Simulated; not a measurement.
## Electronic structure of CH$_{8}$OSi$_{2}$ (SMILES OC([SiH3])[SiH3]) in real space

Input

```
crystal:
  periodic: [false, false, false]
  atoms:
    - {symbol: O, position_ang: [0.213530, 1.747095, 0.281655]}
    - {symbol: C, position_ang: [-0.383073, 0.469366, 0.033061]}
    - {symbol: Si, position_ang: [-0.159531, -0.564525, 1.597135]}
    - {symbol: Si, position_ang: [0.366289, -0.352802, -1.495724]}
    - {symbol: H, position_ang: [0.137056, 2.285791, -0.511385]}
    - {symbol: H, position_ang: [-1.470047, 0.561104, -0.126366]}
    - {symbol: H, position_ang: [1.284924, -0.761926, 1.879448]}
    - {symbol: H, position_ang: [-0.799584, -1.888303, 1.366464]}
    - {symbol: H, position_ang: [-0.806195, 0.099807, 2.757885]}
    - {symbol: H, position_ang: [0.339680, 0.643804, -2.605587]}
    - {symbol: H, position_ang: [-0.423515, -1.548601, -1.893689]}
    - {symbol: H, position_ang: [1.777466, -0.746011, -1.248895]}
basis:
  gaussian: {orbitals: def2-TZVPP}
hamiltonian: {xc: pbe0, dispersion: d4}
output: {orbitals: {seedname: orbitals}}
```

Run with:

```sh
dft run in.yaml --threads 4 --pin off --events-out ev --progress --plain --max-ram 10444MiB
```

Geometry: PBE0-D4/def2-TZVP.

Computed with RKS PBE0-D4/def2-TZVPP.

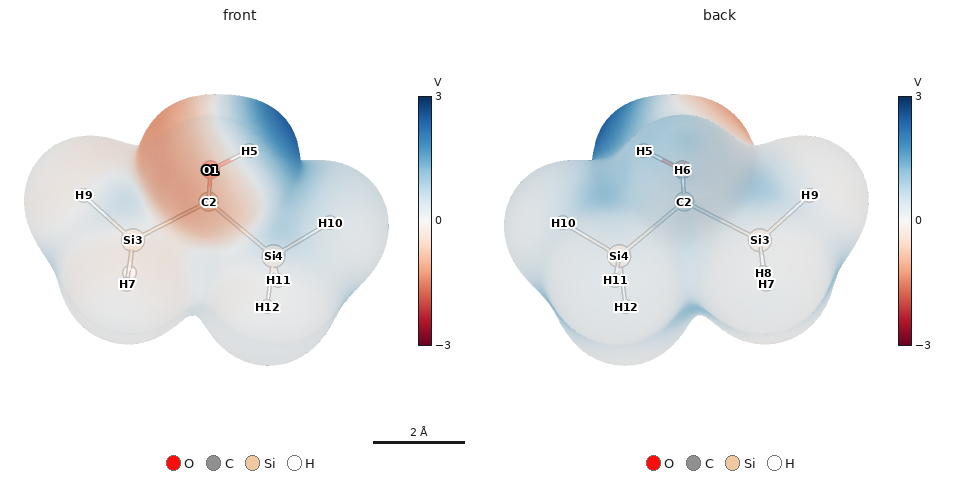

Figure 1. The electrostatic potential painted on the density surface at 0.002 e/bohr³, seen from the front and from behind; the colour scale runs from red (negative) to blue (positive).

Describe the electrostatic potential map.

The most negative region (about −1.3 V, or −30 kcal/mol for a unit charge) lies over O1, the most positive (about +2.4 V, or +55 kcal/mol for a unit charge) over H5. O1 is a likely acceptor of a hydrogen bond.

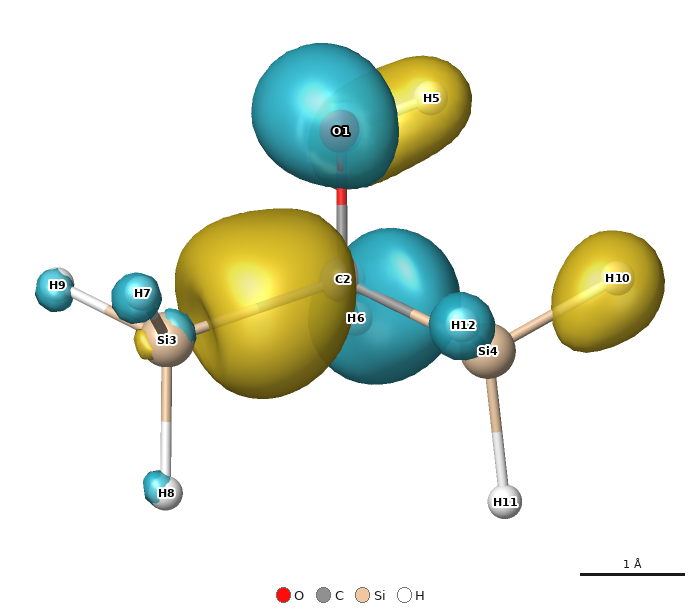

Figure 2. The HOMO−1 at ±0.15 Å⁻³ᐟ² (yellow and cyan are the two phases), seen at a tilt.

What is the character of this orbital?

Its weight (Hirshfeld) is mainly on C2 (about 30 %), O1 (about 25 %), Si3 (about 15 %), H6 (about 5 %) and Si4 (about 5 %). Its energy is −8.55 eV.

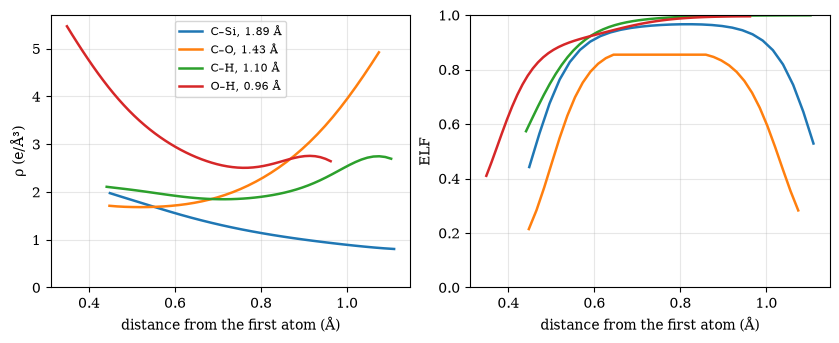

Figure 3. Total electron density and ELF along straight lines between neighbouring atoms. The curves leave out the atomic cores.

What kind of bonding do the profiles show?

C–Si (1.89 Å): the density is about 0.95 e/Å³ at the midpoint; the ELF peaks at about 0.95 between the atoms; localised, covalent bonding.
C–O (1.43 Å): ρ at the midpoint is about 1.9 e/Å³, with its minimum of 1.7 e/Å³ about 0.5 Å from C; the ELF peaks at about 0.85 between the atoms, as expected for a polar covalent bond.
C–H (1.10 Å): ρ is about 2 e/Å³ halfway; the ELF climbs to about 1 towards the hydrogen, as it does in any bond to H: an ordinary covalent bond to hydrogen.
O–H (0.96 Å): ρ at the midpoint is about 3.8 e/Å³; the ELF climbs to about 1 towards the hydrogen (an ordinary covalent bond to hydrogen).

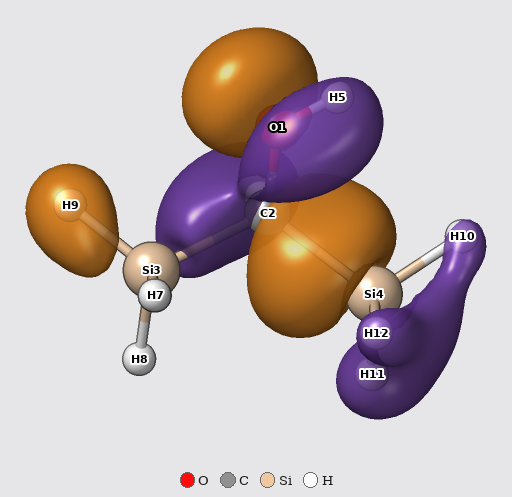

Figure 4. The HOMO at ±0.08 Å⁻³ᐟ² (orange and purple are the two phases), seen across its widest extent.

Where does this orbital lie, and at what energy?

By Hirshfeld shares it lies mainly on O1 (about 40 %), C2 (about 20 %) and Si4 (about 15 %). Its energy is −7.76 eV.

Cost: the PBE0-D4/def2-TZVPP single point behind this (12 atoms in its input) took 2.2 s on 4 threads of Intel Xeon Platinum 8488C. The host was shared, and the program was a development build.
